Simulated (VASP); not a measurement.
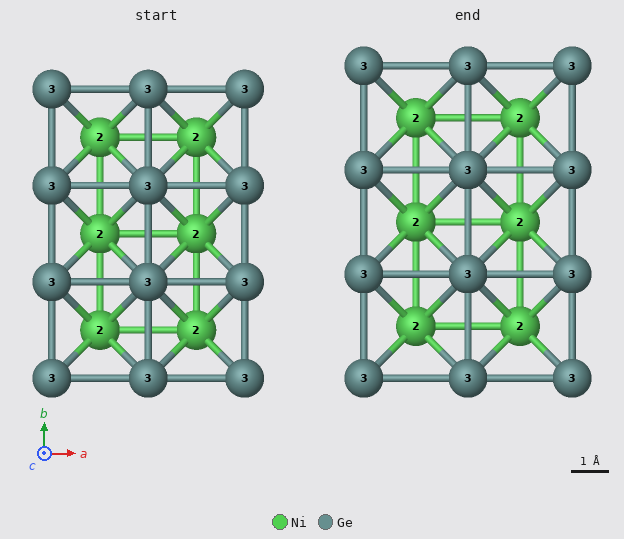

The structure of a crystal of Ni2Ge (a generated structure, set up in P4/mmm) before (left) and after (right) a relaxation, at one scale.

A ball-and-stick model of the cell of the calculation, repeated 2 × 3 × 1 with one cell outlined, seen along the c axis.

The run lets cell and atoms move.

All numbers below come from VASP, Kohn-Sham DFT of a periodic cell, PBE, VASP PAW PBE potentials, recommended.

The input:
```
PREC = Normal
ENCUT = 520
EDIFF = 1E-4
ISMEAR = 0
SIGMA = 0.15
LREAL = F
LASPH = T
NELM = 60
ALGO = Fast
ISIF = 3
LWAVE = F
LCHARG = F
ISPIN = 2
MAGMOM = 1 1 0
LORBIT = 11
LMAXMIX = 4
GGA = PE
IBRION = 2
NSW = 24
EDIFFG = -0.08
```

Command:
```bash
cat potpaw_PBE.64/Ni/POTCAR potpaw_PBE.64/Ge_d/POTCAR > POTCAR
mpirun -np 1 vasp_std > vasp.out
```

Q: Summarise the run.

A: The relaxation stopped without meeting its thresholds, so the last structure isn't shown to be converged. The largest moves relative to the cell, 0.019 Å, are those of Ni atoms. Ge stays in place. The drawn cell changes as follows: a = b 2.633 → 2.845 Å (+8.1 %), c 5.030 → 4.973 Å (−1.1 %); the volume changes by +15.4 %. Near-neighbour distances that change, for instance: Ni–Ni 2.633 → 2.845 Å, Ge–Ge 2.633 → 2.845 Å, Ge–Ni 2.304 → 2.408 Å, Ni–Ni 2.716 → 2.648 Å. The space group stays P4/mmm (No. 123). After 23 geometry steps the energy has fallen by 0.521 eV per cell of the calculation. The largest force component goes from 1.3 to 0.072 eV/Å. The pressure goes from 31.04 to 1.50 GPa. The volume changes by over a tenth within one run on a fixed set of plane waves, so the end point should be relaxed again from the new cell. It ran on 1 thread of Intel(R) Xeon(R) 6975P-C (Granite Rapids), with other jobs on the host.

Limits of the set-up: only the magnetic order of this start and cell was tried (total moment 0.0 μB per cell).

Timing: the PBE cell relaxation behind this (3 atoms in its input) lasted 3.5 min of wall time on one MPI rank of Intel Xeon 6975P-C (Granite Rapids). The machine was shared, so the time is rough.
